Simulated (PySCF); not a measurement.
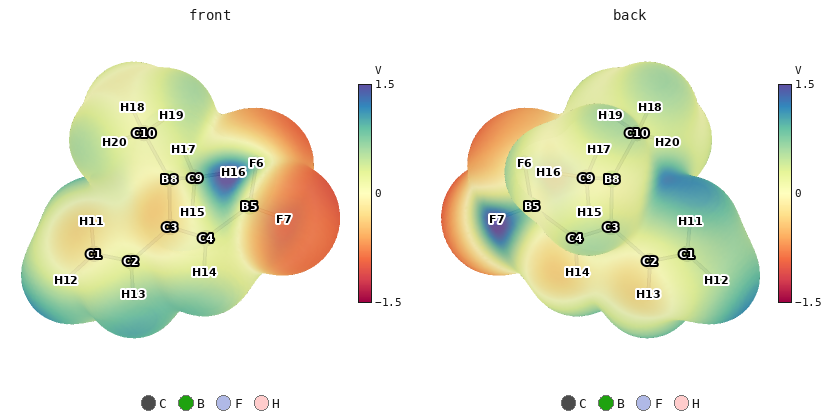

*C$_{6}$H$_{10}$B$_{2}$F$_{2}$ (SMILES C=C/C(=C/B(F)F)B(C)C). The molecular electrostatic potential painted on the density surface at 0.002 e/bohr³, seen from the front and from behind; red is negative and blue positive.*

Geometry: GFN2-xTB.

Theory: PBE0/pcSseg-1, SCF density, gas phase, non-relativistic in PySCF.

```csv
atom,x (Å),y (Å),z (Å)
C,-0.2962,2.6333,-0.0809
C,-1.1635,1.6344,-0.2242
C,-0.7966,0.2298,-0.1353
C,-1.7647,-0.7100,-0.2857
B,-1.5337,-2.2197,-0.2209
F,-0.3546,-2.7867,0.0186
F,-2.5056,-3.1044,-0.4022
B,0.7114,-0.1301,0.1240
C,1.6613,-0.3479,-1.1115
C,1.2201,-0.3012,1.6024
H,0.7467,2.4469,0.1141
H,-0.5994,3.6645,-0.1515
H,-2.2079,1.8493,-0.4192
H,-2.7797,-0.3711,-0.4678
H,1.4310,0.3023,-1.9529
H,1.5032,-1.3678,-1.4638
H,2.7194,-0.2533,-0.8811
H,2.2874,-0.1361,1.7265
H,1.0289,-1.3366,1.8854
H,0.6873,0.3151,2.3228
```

Describe the electrostatic potential map.

The most negative region (about −1.0 V) lies over F7, the most positive (about +1.4 V) over B5.

What dipole moment does the calculation give?

Its dipole moment is 2.80 D.

The PBE0/pcSseg-1 NMR shielding run behind this (20 atoms in its input) took 1.8 min (wall time) on one thread of Arm Neoverse N1, with a peak memory of 0.95 GiB. The host was shared, so the time is rough.
